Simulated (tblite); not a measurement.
Frequency calculation, with input and output: C6H5F (charge +1)

System: C6H5F, charge +1, multiplicity 2.
Method: GFN2-xTB harmonic vibrations, gas phase (tblite 0.8.0).

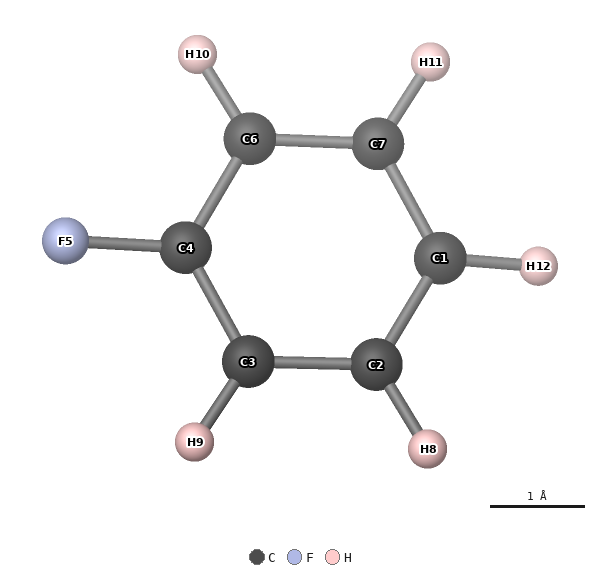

Fig. 1: The input geometry (ball-and-stick view, seen at a tilt; atoms are numbered from 1 in the order of the input).

## Results in brief

```json
{"quantity": "outcome", "value": "converged"}
{"quantity": "total energy", "value": "−532.8920 eV"}
{"quantity": "zero-point energy", "value": "53.5950 kcal/mol"}
{"quantity": "hardware", "value": "1 CPU thread, shared host"}
{"quantity": "wall time", "value": "0.58 s"}
{"quantity": "peak memory", "value": "1.2 GiB"}
```

## Input file
```
{"job": {"kind": "ir", "xc": "GFN2-xTB", "basis": "xTB"}, "charge": 1, "multiplicity": 2}
C      0.378772    -0.286516    -0.276655
C     -0.527317    -1.203738    -0.846464
C     -1.876457    -1.000858    -0.700853
C     -2.311391     0.082894     0.102796
F     -3.584957     0.218051     0.337552
C     -1.404241     0.976156     0.726090
C     -0.059691     0.754217     0.566914
H     -0.159104    -2.036348    -1.429102
H     -2.611680    -1.646443    -1.161053
H     -1.789278     1.791961     1.322327
H      0.662768     1.396356     1.050741
H      1.427070    -0.339935    -0.546892
```

The first line tells a small driver script what to run in tblite; the rest is the geometry in Å.

Command:
```bash
OMP_NUM_THREADS=1 python <driver script> task.json out
```

## The program's output
```
mode    cm-1     km/mol
  1     166.6      0.77
  2     281.7     47.69
  3     315.3      0.96
  4     321.9      0.50
  5     389.2      6.48
  6     473.1      5.49
  7     550.0     34.04
  8     642.6      1.55
  9     735.5     53.80
 10     800.6      9.89
 11     877.0     48.46
 12     907.0     11.21
 13     913.2      0.51
 14     958.6      0.07
 15    1010.4      4.98
 16    1078.9     21.26
 17    1118.2      0.23
 18    1137.5      6.26
 19    1198.7      1.05
 20    1266.1     25.90
 21    1268.5      2.16
 22    1333.8     36.96
 23    1394.1    244.92
 24    1433.3     26.43
 25    1537.4     25.68
 26    3046.4     51.40
 27    3075.0      0.81
 28    3080.6     41.17
 29    3089.2     72.60
 30    3090.1     16.28
ZPE 224.243  H(298)-E 242.841  G(298)-E 144.713 kJ/mol  S 329.12 J/(mol K)
```

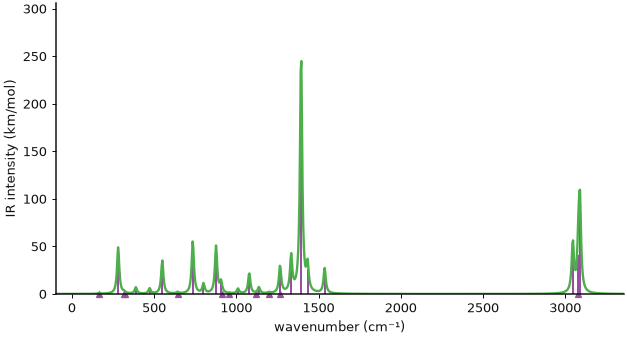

Fig. 2: Harmonic infrared spectrum, unscaled: sticks (degenerate modes added up, dark ones marked on the axis) with a Lorentzian envelope of 16 cm⁻¹ full width, scaled to the tallest stick. 30 modes from 167 to 3090 cm⁻¹, none imaginary. The strongest line is at 1394 cm⁻¹ (245 km/mol).

Hardware used: one thread of Arm Neoverse N1. The machine was shared with other jobs.
